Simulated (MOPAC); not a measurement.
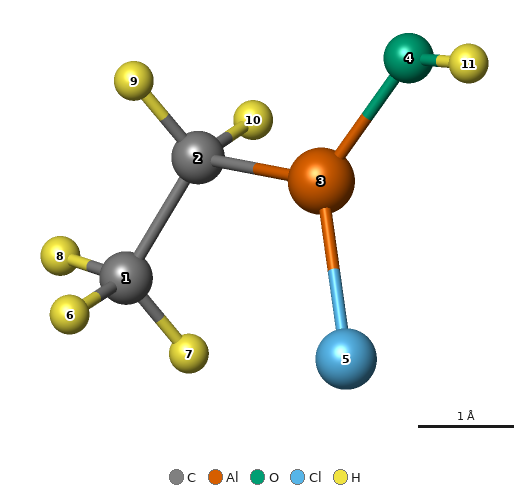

*The input geometry (ball-and-stick view, seen at a tilt; atoms are numbered from 1 in the order of the input). Sticks mark near contacts.*

Bond lengths as drawn: Al–C 1.96 Å, Al–Cl 2.10 Å, Al–O 1.68 Å, C–C 1.53 Å, C–H 1.08 to 1.11 Å and H–O 0.96 Å.

Run report: C$_{2}$H$_{6}$AlClO, geometry relaxation (part 1 of 2)

System: C$_{2}$H$_{6}$AlClO, SMILES C[CH2][Al]([OH])[Cl].
Method: MNDOD, closed shell (MOPAC 23.2.5).

The atoms were displaced at random from an optimised geometry.

The input (mol.mop)
```
mndod cycles=300 gnorm=0.02 precise disp ef bonds aux(precision=6) t=10m threads=1
MNDOD optimise

C     -0.711722    -0.176639    -1.504402
C     -0.066699    -0.774447    -0.253484
Al     0.493111     0.546617     1.079073
O      1.204998     0.046242     2.511920
Cl     0.235381     2.608238     0.747886
H     -0.028502     0.460579    -2.045946
H     -1.601178     0.405393    -1.278187
H     -1.019326    -1.001321    -2.188297
H      0.811516    -1.385647    -0.494297
H     -0.761928    -1.439718     0.273483
H      1.522151     0.648351     3.187611
```

Hardware: 1 thread of AMD EPYC (Zen 3), 176 GiB of memory available, shared host.

Launch command:
```bash
mopac mol.mop
```

Output
```
MOPAC v23.2.5
MNDOD CALCULATION RESULTS

 *  MNDOD      - The MNDOD Hamiltonian to be used
 *  PRECISE    - TIGHTER CRITERIA TO BE USED
 *  EF         - USE EF ROUTINE FOR MINIMUM SEARCH
 *  THREADS=1  - MULTI-THREADING NOT USED
 *  CYCLES=    - DO A MAXIMUM OF 300 STEPS
 *  GNORM      - EXIT WHEN GRADIENT NORM DROPS BELOW 0.020
 *  AUX        - OUTPUT AUXILIARY INFORMATION
 *  DISP       - PRINT DISPERSION AND HYDROGEN BOND ENERGIES
 *  BONDS      - FINAL BOND-ORDER MATRIX TO BE PRINTED
mndod cycles=300 gnorm=0.02 precise disp ef bonds aux(precision=6) t=10m threads=1
 MNDOD optimise

   ATOM   CHEMICAL          X               Y               Z
  NUMBER   SYMBOL      (ANGSTROMS)     (ANGSTROMS)     (ANGSTROMS)

     1       C         -0.71172200  *  -0.17663900  *  -1.50440200  *
     2       C         -0.06669900  *  -0.77444700  *  -0.25348400  *
     3      Al          0.49311100  *   0.54661700  *   1.07907300  *
     4       O          1.20499800  *   0.04624200  *   2.51192000  *
     5      Cl          0.23538100  *   2.60823800  *   0.74788600  *
     6       H         -0.02850200  *   0.46057900  *  -2.04594600  *
     7       H         -1.60117800  *   0.40539300  *  -1.27818700  *
     8       H         -1.01932600  *  -1.00132100  *  -2.18829700  *
     9       H          0.81151600  *  -1.38564700  *  -0.49429700  *
    10       H         -0.76192800  *  -1.43971800  *   0.27348300  *
    11       H          1.52215100  *   0.64835100  *   3.18761100  *

          CARTESIAN COORDINATES

    NO.       ATOM           X           Y           Z

     1         C         -0.7117     -0.1766     -1.5044
     2         C         -0.0667     -0.7744     -0.2535
     3        Al          0.4931      0.5466      1.0791
     4         O          1.2050      0.0462      2.5119
     5        Cl          0.2354      2.6082      0.7479
     6         H         -0.0285      0.4606     -2.0459
     7         H         -1.6012      0.4054     -1.2782
     8         H         -1.0193     -1.0013     -2.1883
     9         H          0.8115     -1.3856     -0.4943
    10         H         -0.7619     -1.4397      0.2735
    11         H          1.5222      0.6484      3.1876

           Empirical Formula: C2 H6 O Al Cl  =    11 atoms

      MOLECULAR POINT GROUP   :   Cs

      RHF CALCULATION, NO. OF DOUBLY OCCUPIED LEVELS = 15

          Geometry optimization using EF

          DIAGONAL MATRIX USED AS START HESSIAN
```

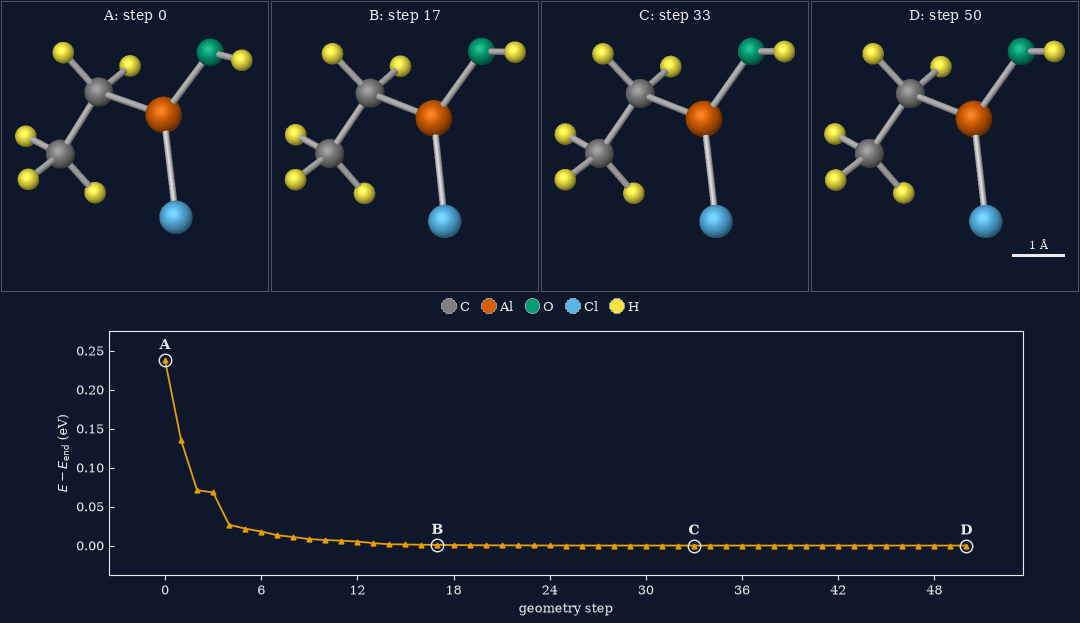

*Frames of the relaxation (ball-and-stick view, seen at a tilt) above the curves, on which the letters mark them (steps are counted from 0).*

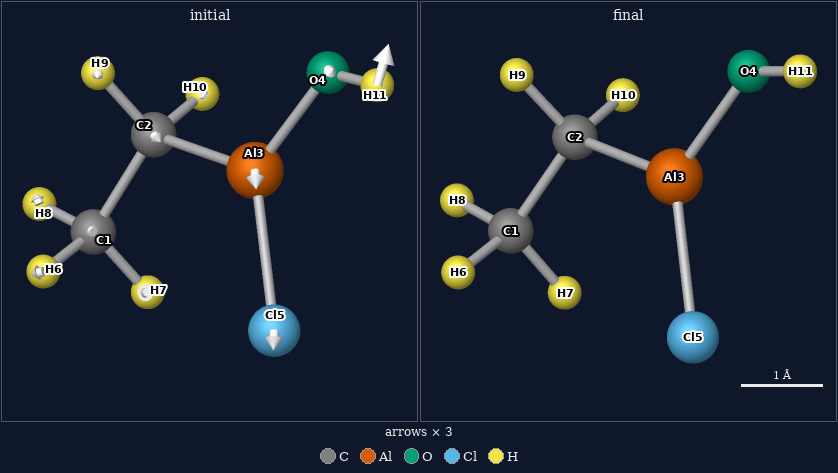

*Before (left) and after (right) the relaxation, at one scale (ball-and-stick view, seen at a tilt). The white arrows give the displacements, magnified 3 times.*

Over 50 geometry steps the energy falls by 0.238 eV. Largest force component: 2.7 eV/Å at the start, 0.0003 eV/Å at the end. The atom that moves furthest after the best rigid fit is H11 (0.18 Å). Largest moves by element: H 0.18 Å, Cl 0.09 Å, Al 0.08 Å, C 0.05 Å, O 0.05 Å. Distances before and after: Al3–O4 1.676 → 1.757 Å, C1–H6 1.080 → 1.113 Å, C2–H10 1.097 → 1.125 Å, C1–H7 1.087 → 1.113 Å. Among the angles that change: Al3–O4–H11 123.7° → 131.5°, C2–Al3–O4 120.1° → 116.9°, C1–C2–H9 112.1° → 109.1°. (Atoms are counted from 1 in the order of the input.)

```
 CYCLE:     1 TIME:   0.012 TIME LEFT: 10.00M  GRAD.:   116.258 HEAT: -129.4064
 CYCLE:     2 TIME:   0.012 TIME LEFT: 10.00M  GRAD.:    95.070 HEAT: -131.7710
 CYCLE:     3 TIME:   0.016 TIME LEFT: 10.00M  GRAD.:    45.954 HEAT: -133.2538
 CYCLE:     4 TIME:   0.008 TIME LEFT: 10.00M  GRAD.:    49.336 HEAT: -133.3207
 CYCLE:     5 TIME:   0.004 TIME LEFT: 10.00M  GRAD.:    18.351 HEAT: -134.2778
 CYCLE:     6 TIME:   0.020 TIME LEFT: 10.00M  GRAD.:    13.326 HEAT: -134.3909
 CYCLE:     7 TIME:   0.008 TIME LEFT: 10.00M  GRAD.:    12.639 HEAT: -134.4770
 CYCLE:     8 TIME:   0.008 TIME LEFT: 10.00M  GRAD.:    11.563 HEAT: -134.5863
 CYCLE:     9 TIME:   0.008 TIME LEFT: 10.00M  GRAD.:    13.430 HEAT: -134.6408
 CYCLE:    10 TIME:   0.008 TIME LEFT: 10.00M  GRAD.:     8.670 HEAT: -134.7003
 CYCLE:    11 TIME:   0.008 TIME LEFT: 10.00M  GRAD.:     6.212 HEAT: -134.7287
 CYCLE:    12 TIME:   0.008 TIME LEFT: 10.00M  GRAD.:     3.916 HEAT: -134.7489
 CYCLE:    13 TIME:   0.008 TIME LEFT: 10.00M  GRAD.:     4.084 HEAT: -134.7730
 CYCLE:    14 TIME:   0.004 TIME LEFT: 10.00M  GRAD.:     4.760 HEAT: -134.8215
 CYCLE:    15 TIME:   0.008 TIME LEFT: 10.00M  GRAD.:     3.769 HEAT: -134.8545
 CYCLE:    16 TIME:   0.008 TIME LEFT: 10.00M  GRAD.:     2.944 HEAT: -134.8612
 CYCLE:    17 TIME:   0.008 TIME LEFT: 10.00M  GRAD.:     1.534 HEAT: -134.8678
 CYCLE:    18 TIME:   0.008 TIME LEFT: 10.00M  GRAD.:     1.398 HEAT: -134.8743
 CYCLE:    19 TIME:   0.008 TIME LEFT: 10.00M  GRAD.:     1.418 HEAT: -134.8785
 CYCLE:    20 TIME:   0.004 TIME LEFT: 10.00M  GRAD.:     1.000 HEAT: -134.8827
 CYCLE:    21 TIME:   0.008 TIME LEFT: 10.00M  GRAD.:     0.748 HEAT: -134.8850
 CYCLE:    22 TIME:   0.008 TIME LEFT: 10.00M  GRAD.:     0.746 HEAT: -134.8863
 CYCLE:    23 TIME:   0.008 TIME LEFT: 10.00M  GRAD.:     0.793 HEAT: -134.8875
 CYCLE:    24 TIME:   0.008 TIME LEFT: 10.00M  GRAD.:     0.768 HEAT: -134.8891
 CYCLE:    25 TIME:   0.008 TIME LEFT: 10.00M  GRAD.:     0.704 HEAT: -134.8905
 CYCLE:    26 TIME:   0.008 TIME LEFT: 10.00M  GRAD.:     0.485 HEAT: -134.8912
 CYCLE:    27 TIME:   0.008 TIME LEFT: 10.00M  GRAD.:     0.305 HEAT: -134.8916
 CYCLE:    28 TIME:   0.008 TIME LEFT: 10.00M  GRAD.:     0.220 HEAT: -134.8917
 CYCLE:    29 TIME:   0.004 TIME LEFT: 10.00M  GRAD.:     0.134 HEAT: -134.8918
 CYCLE:    30 TIME:   0.008 TIME LEFT: 10.00M  GRAD.:     0.114 HEAT: -134.8918
 CYCLE:    31 TIME:   0.008 TIME LEFT: 10.00M  GRAD.:     0.120 HEAT: -134.8919
 CYCLE:    32 TIME:   0.008 TIME LEFT: 10.00M  GRAD.:     0.133 HEAT: -134.8919
 CYCLE:    33 TIME:   0.004 TIME LEFT: 10.00M  GRAD.:     0.159 HEAT: -134.8920
 CYCLE:    34 TIME:   0.012 TIME LEFT: 10.00M  GRAD.:     0.187 HEAT: -134.8920
 CYCLE:    35 TIME:   0.004 TIME LEFT: 10.00M  GRAD.:     0.212 HEAT: -134.8921
 CYCLE:    36 TIME:   0.008 TIME LEFT: 10.00M  GRAD.:     0.271 HEAT: -134.8922
 CYCLE:    37 TIME:   0.008 TIME LEFT: 10.00M  GRAD.:     0.256 HEAT: -134.8924
 CYCLE:    38 TIME:   0.008 TIME LEFT:  9.99M  GRAD.:     0.252 HEAT: -134.8926
 CYCLE:    39 TIME:   0.004 TIME LEFT:  9.99M  GRAD.:     0.187 HEAT: -134.8926
 CYCLE:    40 TIME:   0.008 TIME LEFT:  9.99M  GRAD.:     0.165 HEAT: -134.8927
 CYCLE:    41 TIME:   0.008 TIME LEFT:  9.99M  GRAD.:     0.141 HEAT: -134.8928
 CYCLE:    42 TIME:   0.008 TIME LEFT:  9.99M  GRAD.:     0.094 HEAT: -134.8928
 CYCLE:    43 TIME:   0.008 TIME LEFT:  9.99M  GRAD.:     0.067 HEAT: -134.8929
 CYCLE:    44 TIME:   0.008 TIME LEFT:  9.99M  GRAD.:     0.041 HEAT: -134.8929
 CYCLE:    45 TIME:   0.008 TIME LEFT:  9.99M  GRAD.:     0.031 HEAT: -134.8929
 CYCLE:    46 TIME:   0.004 TIME LEFT:  9.99M  GRAD.:     0.031 HEAT: -134.8929
 CYCLE:    47 TIME:   0.008 TIME LEFT:  9.99M  GRAD.:     0.028 HEAT: -134.8929
 CYCLE:    48 TIME:   0.008 TIME LEFT:  9.99M  GRAD.:     0.028 HEAT: -134.8929
 CYCLE:    49 TIME:   0.008 TIME LEFT:  9.99M  GRAD.:     0.031 HEAT: -134.8929
 CYCLE:    50 TIME:   0.004 TIME LEFT:  9.99M  GRAD.:     0.028 HEAT: -134.8929
 CYCLE:    51 TIME:   0.008 TIME LEFT:  9.99M  GRAD.:     0.019 HEAT: -134.8929

     GRADIENT =  0.01937 IS LESS THAN CUTOFF =  0.02000

 -------------------------------------------------------------------------------
 mndod cycles=300 gnorm=0.02 precise disp ef bonds aux(precision=6) t=10m threads=1
 MNDOD optimise

     GEOMETRY OPTIMISED USING EIGENVECTOR FOLLOWING (EF).
     SCF FIELD WAS ACHIEVED

                              MNDOD CALCULATION

          FINAL HEAT OF FORMATION =       -134.89289 KCAL/MOL =    -564.39186 KJ/MOL

          TOTAL ENERGY            =     -22613.11656 KCAL/MOL = ELECTRONIC ENERGY + CORE-CORE REPULSION
          ENERGY OF ATOMS         =      22478.22367 KCAL/MOL
                              SUM =       -134.89289 KCAL/MOL
          DISPERSION ENERGY       =          0.00000 KCAL/MOL
                              SUM =       -134.89289 KCAL/MOL = FINAL HEAT OF FORMATION

          TOTAL ENERGY            =       -980.57832 EV
          ELECTRONIC ENERGY       =      -2860.03674 EV
          CORE-CORE REPULSION     =       1879.45842 EV
          COSMO AREA              =        139.31 SQUARE ANGSTROMS
          COSMO VOLUME            =        131.18 CUBIC ANGSTROMS

          GRADIENT NORM           =          0.01937          =       0.00584 PER ATOM
          IONIZATION POTENTIAL    =         10.975910 EV
          HOMO LUMO ENERGIES (EV) =        -10.976  0.439
          NO. OF FILLED LEVELS    =         15
          MOLECULAR WEIGHT        =        108.5033         POINT GROUP:  Cs

          MOLECULAR DIMENSIONS (Angstroms)

            Atom       Atom       Distance
            H    11    H     8     6.25908
           Cl     5    H     9     3.85253
            H     6    H    10     2.26067

          SCF CALCULATIONS        =         56

          WALL-CLOCK TIME         =      0.414 SECONDS
          COMPUTATION TIME        =      0.359 SECONDS

   ATOM   CHEMICAL          X               Y               Z
  NUMBER   SYMBOL      (ANGSTROMS)     (ANGSTROMS)     (ANGSTROMS)

     1       C         -0.71918719  *  -0.21849354  *  -1.52605452  *
     2       C         -0.07451833  *  -0.75600066  *  -0.23941160  *
     3      Al          0.48919980  *   0.59587723  *   1.06798808  *
     4       O          1.23095369  *   0.00844597  *   2.54825566  *
     5      Cl          0.23058080  *   2.65762292  *   0.74051204  *
     6       H         -0.02761853  *   0.43913536  *  -2.09965196  *
     7       H         -1.64757643  *   0.36085530  *  -1.32062991  *
     8       H         -1.00309993  *  -1.05592725  *  -2.20070615  *
     9       H          0.82164797  *  -1.37968696  *  -0.50866579  *
    10       H         -0.79256783  *  -1.45730929  *   0.26771451  *
    11       H          1.57000378  *   0.46419796  *   3.29879141  *

                             CARTESIAN COORDINATES

   1    C       -0.719187193    -0.218493538    -1.526054523
   2    C       -0.074518335    -0.756000664    -0.239411603
   3   Al        0.489199802     0.595877233     1.067988076
   4    O        1.230953693     0.008445974     2.548255662
   5   Cl        0.230580801     2.657622915     0.740512036
   6    H       -0.027618530     0.439135363    -2.099651957
   7    H       -1.647576428     0.360855300    -1.320629914
   8    H       -1.003099925    -1.055927254    -2.200706155
   9    H        0.821647969    -1.379686959    -0.508665791
  10    H       -0.792567829    -1.457309290     0.267714515
  11    H        1.570003783     0.464197956     3.298791414

           Empirical Formula: C2 H6 O Al Cl  =    11 atoms

      MOLECULAR POINT GROUP   :   Cs

                  EIGENVALUES
 -39.83129 -35.59634 -24.71697 -18.90330 -18.46261 -15.26473 -14.78611 -14.26253
 -13.21853 -13.12144 -13.02430 -12.68555 -12.24124 -11.80688 -10.97591   0.43910
   1.15158   2.35137   3.12548   3.64663   4.11402   4.35511   4.55674   5.41205
   5.67937   6.57507  13.11397  13.37112  13.75211  14.77711  15.44793  19.78346
  19.80786  19.91998  20.02197  20.03222

              NET ATOMIC CHARGES AND DIPOLE CONTRIBUTIONS
```
